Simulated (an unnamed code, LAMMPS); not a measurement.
# F in place of O at several sites of amorphous 89SiO2-11P2O5 (mol %) (96 atoms), part 2 of 4

Aim: make F in place of O at several sites of amorphous 89SiO2-11P2O5 (mol %) (96 atoms), relax each, and compare their energies.

unnamed code; Kohn-Sham DFT, PBE, PAW (set soft_2), plane waves.

The cell: 25 Si, 6 P and 65 O. The quench rate of 50 K/ps is many orders above laboratory rates. The starting topology of bonds comes from the classical model. The Brillouin zone is sampled at Γ only, in a cell whose shortest periodic width is 11 Å.

So far. Step 2 (Single point at the start): The r.m.s. force at the start is 1.0 eV/Å. Step 3 (Relaxation): The relaxation converged after 22 steps, 5.67 eV below its start, with a largest force component of 0.020 eV/Å.

## 4. Single point at the relaxed geometry

The electronic structure is read at the final geometry, in a run of its own.

Input file input.yaml:

```yaml
crystal:
  lattice:
    - [11.2619, 0.0, 0.0]
    - [0.0, 11.2619, 0.0]
    - [0.0, 0.0, 11.2619]
  atoms:
    - { symbol: Si, position: [0.92981, 0.7185, 0.69594] }
    - { symbol: Si, position: [0.40137, 0.87886, 0.10557] }
    - { symbol: Si, position: [0.17782, 0.80213, 0.23169] }
    - { symbol: Si, position: [0.42435, 0.43707, 0.47307] }
    - { symbol: Si, position: [0.82567, 0.71367, 0.94919] }
    - { symbol: Si, position: [0.9124, 0.33235, 0.88527] }
    [... 84 atom lines left out ...]
    - { symbol: O, position: [0.12606, 0.44544, 0.34332] }
    - { symbol: O, position: [0.13647, 0.03305, 0.24134] }
    - { symbol: O, position: [0.39427, 0.32572, 0.73536] }
    - { symbol: O, position: [0.44412, 0.48392, 0.33187] }
    - { symbol: O, position: [0.51682, 0.79565, 0.0753] }
    - { symbol: O, position: [0.50218, 0.56898, 0.12735] }
kpoints:
  mp_grid: { grid: [1, 1, 1] }
hamiltonian:
  xc: pbe
scf:
  occupations: { method: fermi_dirac, width: 0.025 }
output:
  forces: true
  stress: true
  populations: true
  dos:
    method: { smearing: { sigma: 0.08 } }
    de: 0.1
    projected: { site_lists: { O: [O], P: [P], Si: [Si] } }
  eigenvalues: true
  write_density: true
  write_potential: true
  volumetric_format: npy
```

Command:

```
dft run input.yaml --threads 4 --pin off --max-ram 8192MiB --backend cpu --events-out ev --progress --plain --runs-dir out
```

Numbers of over 12 decimals in the logs are rounded to 6 here.

The program printed:

```text
[...]
Crystal: 96 atoms, lattice volume = 1428.351 Å³
Basis set: ecut = 420 eV, 28017 PW (Γ), exchange–correlation on 160×160×160 points (8 copies of the dense FFT grid, shifted against one another)
Bands: 356, of which v1, the nominal top of the filled ones, is band 260 counted from 1 (259 counted from 0)
Symmetry: 1 space group operations
[...]
k-points: 1
[...]
SCF iter   1: F=—  HF=-57396.554357 eV  |F-HF|=—  |Δ(HF+E_count)|=         —  Δρ=3.07e-3  dr2=2.77e-1  ethr=1.77e-3  ⟨swp⟩=7.0  Hψ=1877  notcnv=0  defer=59
[...]
SCF iter   9: F=-57396.473220 eV  HF=-57396.473220 eV  |F-HF|=8.16e-9  |Δ(HF+E_count)|=   8.39e-8  Δρ=1.59e-6  dr2=2.62e-8  ethr=1.92e-11  ⟨swp⟩=24.0  Hψ=3723  notcnv=0
SCF 1 converged in 9 iterations: F = -57396.473220 eV  dr2 = 2.62e-8
[...]
WARN: The input density's exchange-correlation potential varies sharply where the density is thin. Do not read a vacuum level from v_tot or v_xc, or from such a field of the output density. On a cell that repeats whose density bears no net charge and no dipole along the vacuum's axis use v_es (v_loc + v_h of the components); [...]
SCF converged after 9 iterations
Free energy (F): -57396.473220 eV
[...]
Internal energy: -57396.473220 eV  (E = F + TS)
E sigma→0 (E₀):  -57396.473220 eV
Fermi energy:    4.593957 eV
[...]
--- Forces (eV/Å), atoms counted from 1 ---
  atom   1  Si     0.00174964    -0.00489481     0.00466024
  atom   2  Si    -0.00608513    -0.00442309     0.00106641
  atom   3  Si     0.00519181    -0.00256989     0.00174701
  atom   4  Si    -0.00105059     0.01101285    -0.00053931
  atom   5  Si     0.00087132    -0.01059216    -0.00094103
  atom   6  Si     0.01661603     0.00364095    -0.00309091
  atom   7  Si     0.00920073    -0.00053408     0.01354057
  atom   8  Si     0.00970001    -0.01053260     0.00128952
  atom   9  Si     0.00360096     0.00493064     0.00332337
  atom  10  Si    -0.00571185    -0.01353464     0.01528318
  atom  11  Si    -0.00484718     0.00817307    -0.01587618
  atom  12  Si    -0.00037122     0.00617180    -0.00073344
  atom  13  Si     0.00343657     0.00030962    -0.00031609
  atom  14  Si    -0.01407961    -0.00417246    -0.00792669
[...]
atom  95  O     -0.00166320    -0.00135223     0.00235199
  atom  96  O      0.00505850     0.00757118    -0.00512559
  max |Σ_I F_I| component: 1.94e-5 eV/Å
--- Stress (GPa, compression-positive) ---
       -0.698139      -0.050100       0.295614
       -0.050099       1.507550      -1.307989
        0.295617      -1.307990      -0.272192
  P = ⅓ Tr σ = 0.1791 GPa (1.791 kbar)
--- Band table (eV) ---
[...]
--- Löwdin populations: 96 sites ---
  site symbol       q [e]
     0     Si      2.1821
     1     Si      2.1863
     2     Si      2.2038
[...]
95      O      6.7343
  spilling = 0.014922 (of n_electrons = 520.000000)
```

It took 22 s on 4 threads of Arm Neoverse V2, shared host; peak memory 1.7 GiB.

The program notes that the exchange-correlation potential is rough where the density is thin.

Read from the output:

| Item | Value |
| --- | --- |
| free energy | -57396.4732 eV |
| free energy per atom | -597.8799 eV/atom |
| SCF cycles | 9 |
| pressure | 0.1791 GPa |
| r.m.s. force component | 0.00603 eV/Å |
| longest force | 0.02915 eV/Å |
| Fermi energy | 4.594 eV |
| gap (highest filled to lowest empty level) | 3.073 eV |
| spilling of the projection | 0.01492 |

## 5. F on a site of O, site O76

The site has 2 bonded neighbours (Si2) at 1.65 Å on average, by cutoffs that count no bonds between two metal atoms or like ions. The change is made in the relaxed cell and the atoms are relaxed again, with spin allowed.

Input file input.yaml:

```yaml
crystal:
  lattice:
    - [11.2619, 0.0, 0.0]
    - [0.0, 11.2619, 0.0]
    - [0.0, 0.0, 11.2619]
  atoms:
    [... atom lines 1 to 72 left out ...]
    - { symbol: O, position: [0.19264, 0.89974, 0.58381] }
    - { symbol: O, position: [0.19588, 0.10166, 0.95374] }
    - { symbol: O, position: [0.41876, 0.88495, 0.50094] }
    - { symbol: F, position: [0.0052, 0.37637, 0.53499], spin: 0.6 }
    - { symbol: O, position: [0.48471, 0.70506, 0.61468] }
    - { symbol: O, position: [0.22112, 0.85448, 0.36014] }
    - { symbol: O, position: [0.88794, 0.41166, 0.01547] }
    [... atom lines 80 to 96 left out ...]
magnetization:
  spin_polarized: true
kpoints:
  mp_grid: { grid: [1, 1, 1] }
hamiltonian:
  xc: pbe
scf:
  occupations: { method: fermi_dirac, width: 0.025 }
  lower_state_search: "off"
output:
  forces: true
  eigenvalues: true
relax:
  f_tol: 0.05
  max_steps: 90
```

The program printed:

```text
[...]
Crystal: 96 atoms, lattice volume = 1428.351 Å³
Basis set: ecut = 420 eV, 28017 PW (Γ), exchange–correlation on 160×160×160 points (8 copies of the dense FFT grid, shifted against one another)
Bands: 358, of which v1, the nominal top of the filled ones, is band 261 counted from 1 (260 counted from 0)
Symmetry: 1 space group operations
[...]
k-points: 1
[...]
Starting moments: Σ|m| = 1.8 μB on 3 of 96 sites
[...]
SCF iter   1: F=—  HF=-57692.891682 eV  |F-HF|=—  |Δ(HF+E_count)|=         —  Δρ=6.21e-2 (↑6.21e-2 ↓6.03e-2)  dr2=2.04e2  dr2_m=5.07e-1  M=0.162 μB ∫|m|=0.353 μB  β_m=0.30  ethr=3.10e-3  ⟨swp⟩=7.0  Hψ=3497  notcnv=0  defer=35
[...]
SCF iter   6: F=—  HF=-57632.753986 eV  |F-HF|=—  |Δ(HF+E_count)|=   2.23e-2  Δρ=1.34e-3 (↑1.34e-3 ↓1.16e-3)  dr2=1.38e-2  dr2_m=1.61e-2  M=0.966 μB ∫|m|=1.001 μB  β_m=0.30  ethr=1.58e-5  ⟨swp⟩=4.0  Hψ=995  notcnv=0  defer=180
[...]
spin-set hold released at iteration 6 (site moments contracting): the magnetisation degrees of freedom join the quasi-Newton model from the next iteration; the mixer history was flushed
SCF iter   7: F=—  HF=-57632.758982 eV  |F-HF|=—  |Δ(HF+E_count)|=   5.00e-3  Δρ=9.63e-4 (↑9.63e-4 ↓8.67e-4)  dr2=5.19e-3  dr2_m=9.17e-3  M=0.977 μB ∫|m|=1.014 μB  β_m=0.61  ethr=2.66e-6  ⟨swp⟩=2.0  Hψ=1299  notcnv=0  defer=180
SCF iter   8: F=—  HF=-57632.772249 eV  |F-HF|=—  |Δ(HF+E_count)|=   1.33e-2  Δρ=4.77e-4 (↑4.77e-4 ↓4.24e-4)  dr2=9.72e-3  dr2_m=5.55e-4  M=0.990 μB ∫|m|=1.038 μB  β_m=0.48  ethr=9.95e-7  ⟨swp⟩=4.0  Hψ=1484  notcnv=0  defer=180
[...]
SCF iter  12: F=-57632.770625 eV  HF=-57632.770625 eV  |F-HF|=1.22e-7  |Δ(HF+E_count)|=   2.11e-6  Δρ=8.23e-6 (↑8.23e-6 ↓7.51e-6)  dr2=1.13e-6  dr2_m=5.16e-7  M=0.993 μB ∫|m|=1.047 μB  β_m=0.52  ethr=1.65e-9  ⟨swp⟩=4.5  Hψ=2410  notcnv=0
SCF iter  13: F=-57632.770626 eV  HF=-57632.770626 eV  |F-HF|=5.17e-8  |Δ(HF+E_count)|=   5.41e-7  Δρ=3.05e-6 (↑3.02e-6 ↓3.05e-6)  dr2=1.96e-7  dr2_m=6.78e-8  M=0.993 μB ∫|m|=1.047 μB  ethr=2.16e-10  ⟨swp⟩=1.5  Hψ=2216  notcnv=0
SCF 1 converged in 13 iterations: F = -57632.770626 eV  dr2 = 1.96e-7
[...]
relax step   1: F+E_penalty+E_count = -57632.77062553 eV  Δ(F+E_penalty+E_count) = +0.000e0 eV  max|allowed force component| = 4.951e0 eV/Å  Δτ_max = 0.0000 Å  (13 SCF iters, dr2 threshold 6.25e-5 eV, accepted)
[... from here on, the SCF cycles and remarks between the steps are left out ...]
relax step   2: F+E_penalty+E_count = -57633.29087829 eV  Δ(F+E_penalty+E_count) = -5.203e-1 eV  max|allowed force component| = 3.279e0 eV/Å  Δτ_max = 0.0610 Å  (6 SCF iters, dr2 threshold 1.00e-4 eV, accepted)
relax step   3: F+E_penalty+E_count = -57633.85835347 eV  Δ(F+E_penalty+E_count) = -5.675e-1 eV  max|allowed force component| = 1.110e0 eV/Å  Δτ_max = 0.2000 Å  (7 SCF iters, dr2 threshold 1.00e-4 eV, accepted)
relax step   4: F+E_penalty+E_count = -57634.01658590 eV  Δ(F+E_penalty+E_count) = -1.582e-1 eV  max|allowed force component| = 5.852e-1 eV/Å  Δτ_max = 0.1301 Å  (7 SCF iters, dr2 threshold 1.00e-4 eV, accepted)
relax step   5: F+E_penalty+E_count = -57634.05005853 eV  Δ(F+E_penalty+E_count) = -3.347e-2 eV  max|allowed force component| = 4.657e-1 eV/Å  Δτ_max = 0.0428 Å  (5 SCF iters, dr2 threshold 3.92e-5 eV, accepted)
relax step   6: F+E_penalty+E_count = -57634.10858191 eV  Δ(F+E_penalty+E_count) = -5.852e-2 eV  max|allowed force component| = 1.001e0 eV/Å  Δτ_max = 0.0436 Å  (6 SCF iters, dr2 threshold 6.03e-5 eV, accepted)
relax step   7: F+E_penalty+E_count = -57634.32727504 eV  Δ(F+E_penalty+E_count) = -2.187e-1 eV  max|allowed force component| = 2.210e0 eV/Å  Δτ_max = 0.1051 Å  (6 SCF iters, dr2 threshold 1.00e-4 eV, accepted)
relax step   8: F+E_penalty+E_count = -57634.87131178 eV  Δ(F+E_penalty+E_count) = -5.440e-1 eV  max|allowed force component| = 2.098e0 eV/Å  Δτ_max = 0.1971 Å  (7 SCF iters, dr2 threshold 1.00e-4 eV, accepted)
relax step   9: F+E_penalty+E_count = -57635.15055353 eV  Δ(F+E_penalty+E_count) = -2.792e-1 eV  max|allowed force component| = 1.449e0 eV/Å  Δτ_max = 0.1947 Å  (6 SCF iters, dr2 threshold 1.00e-4 eV, accepted)
relax step  10: F+E_penalty+E_count = -57635.29757143 eV  Δ(F+E_penalty+E_count) = -1.470e-1 eV  max|allowed force component| = 5.616e-1 eV/Å  Δτ_max = 0.2000 Å  (6 SCF iters, dr2 threshold 1.00e-4 eV, accepted)
relax step  11: F+E_penalty+E_count = -57635.33998522 eV  Δ(F+E_penalty+E_count) = -4.241e-2 eV  max|allowed force component| = 5.563e-1 eV/Å  Δτ_max = 0.1090 Å  (6 SCF iters, dr2 threshold 4.74e-5 eV, accepted)
relax step  12: F+E_penalty+E_count = -57635.39589651 eV  Δ(F+E_penalty+E_count) = -5.591e-2 eV  max|allowed force component| = 1.113e0 eV/Å  Δτ_max = 0.2000 Å  (7 SCF iters, dr2 threshold 4.65e-5 eV, accepted)
relax step  13: F+E_penalty+E_count = -57635.34494321 eV  Δ(F+E_penalty+E_count) = +5.095e-2 eV  max|allowed force component| = 2.689e0 eV/Å  Δτ_max = 0.2000 Å  (7 SCF iters, dr2 threshold 1.00e-4 eV, rejected (line search))
relax step  14: F+E_penalty+E_count = -57635.51248189 eV  Δ(F+E_penalty+E_count) = -1.166e-1 eV  max|allowed force component| = 4.305e-1 eV/Å  Δτ_max = 0.1000 Å  (9 SCF iters, accepted)
relax step  15: F+E_penalty+E_count = -57635.54782886 eV  Δ(F+E_penalty+E_count) = -3.535e-2 eV  max|allowed force component| = 9.309e-2 eV/Å  Δτ_max = 0.1000 Å  (6 SCF iters, dr2 threshold 2.78e-5 eV, accepted)
relax step  16: F+E_penalty+E_count = -57635.53645108 eV  Δ(F+E_penalty+E_count) = +1.138e-2 eV  max|allowed force component| = 2.861e-1 eV/Å  Δτ_max = 0.1500 Å  (10 SCF iters, rejected (line search))
relax step  17: F+E_penalty+E_count = -57635.56853499 eV  Δ(F+E_penalty+E_count) = -2.071e-2 eV  max|allowed force component| = 5.900e-2 eV/Å  Δτ_max = 0.0730 Å  (9 SCF iters, accepted)
relax step  18: F+E_penalty+E_count = -57635.57251379 eV  Δ(F+E_penalty+E_count) = -3.979e-3 eV  max|allowed force component| = 6.016e-2 eV/Å  Δτ_max = 0.0664 Å  (9 SCF iters, accepted)
relax step  19: F+E_penalty+E_count = -57635.53494520 eV  Δ(F+E_penalty+E_count) = +3.757e-2 eV  max|allowed force component| = 2.397e-1 eV/Å  Δτ_max = 0.1125 Å  (10 SCF iters, rejected (line search))
relax step  20: F+E_penalty+E_count = -57635.57738263 eV  Δ(F+E_penalty+E_count) = -4.869e-3 eV  max|allowed force component| = 4.898e-2 eV/Å  Δτ_max = 0.0398 Å  (9 SCF iters, accepted)
SCF converged after 9 iterations
Magnetization: 1.0000 μB (261.0000 up, 260.0000 down)
Absolute magnetization: 1.0334 μB (∫|ρ↑−ρ↓|, with the PAW one-centre terms)
[...]
Per-site moments (μB) at R_I (Å): [(0.00356532, 0.665011), (9.999072681318592e-7, 0.662415), (4.702934217207017e-6, 0.673079), (0.000178459, 0.665288), (6.882461426639204e-5, 0.659065), [...]
Free energy (F): -57635.577383 eV
[...]
Internal energy: -57635.577383 eV  (E = F + TS)
E sigma→0 (E₀):  -57635.577383 eV
Fermi energy:    4.165810 eV
[...]
Σ components = -57635.577383   (vs F -57635.577383, Δ=0.00e0)
--- Forces (eV/Å), atoms counted from 1 ---
  atom   1  Si     0.00521818    -0.00724018    -0.01253501
  atom   2  Si    -0.00407210     0.00274259    -0.00054573
  atom   3  Si     0.00787120    -0.00764788     0.01056319
  atom   4  Si     0.01012571    -0.00498922    -0.01387043
[...]
atom  96  O     -0.00248780    -0.01635619     0.00030932
  max |Σ_I F_I| component: 6.96e-5 eV/Å
--- Band table (eV) ---
[...]
--- Relaxed structure (20 steps of the walk, 17 accepted, 0 SCFs on fresh bases) ---
  F+E_penalty+E_count = -57635.57738263 eV   max|allowed force component| = 4.898e-2 eV/Å
  atoms:
    - { symbol: Si, position: [0.927942, 0.742872, 0.708912] }
    - { symbol: Si, position: [0.398111, 0.880663, 0.108845] }
    - { symbol: Si, position: [0.180054, 0.801500, 0.234776] }
    - { symbol: Si, position: [0.424389, 0.434995, 0.464227] }
[...]
- { symbol: O, position: [0.500238, 0.572217, 0.121679] }
```

Wall time 11 min (4 threads); peak memory 2.9 GiB.

The relaxation converged after 20 steps, 2.81 eV below its start, with a largest force component of 0.049 eV/Å.

A closer look about the F atom, after relaxation: 10 atoms, nearest first, numbered in the order of the input, with positions taken from that point.

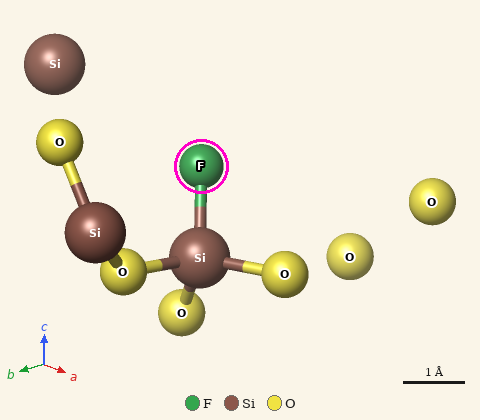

The atoms of the table, within 3.9 Å (arrows a, b, c point along x, y, z); some may hide others; the central atom is ringed.

```
atom      x      y      z  distance (Å)  bonds  moment (μB)
 F76   0.00   0.00   0.00          0.00      1         0.02
 Si9   0.05   0.09  -1.58          1.59      4         0.00
 O61   0.56  -1.36  -2.10          2.56      2         0.00
 O91   1.02   1.35  -1.98          2.60      2         0.00
 O68  -1.44   0.45  -2.16          2.63      2         0.00
 Si7  -1.53   1.90   1.85          3.06      3         0.11
Si18  -2.93  -0.25  -2.05          3.58      4         0.00
 O87  -3.54   0.00  -0.56          3.58      2         0.00
 O58   3.65  -0.05  -0.60          3.70      2         0.00
 O33   2.78  -2.65  -0.51          3.88      2         0.00
```

The column of bonds counts only the pairs O-Si within 2.08 Å, O-P within 2.08 Å, Si-F within 1.98 Å; other neighbours, such as metal atoms beside each other in a compound, aren't counted, and periodic images can show an atom twice.

The largest move is 1.00 Å, by F76.

## 6. F on a site of O, site O78

The site has 2 bonded neighbours (Si2) at 1.63 Å on average. 

Input and log are left out; they have the form of those shown for this kind of step.

Wall time 8.5 min (4 threads of Arm Neoverse V2, shared host); peak memory 2.9 GiB; 34 min of CPU time.

The relaxation converged after 16 steps, 2.72 eV below its start, with a largest force component of 0.040 eV/Å.

[end of part 2 of 4]

[Logs are printed without paths, hosts, clocks, repeated set-up lines and the standing remarks that a program may print on its own settings, such as how far it seeks lower states.]

[Hosts, paths, dates, database ids (printed as entryN), source tags and the programs' standing remarks are cut or masked in the printed files.]
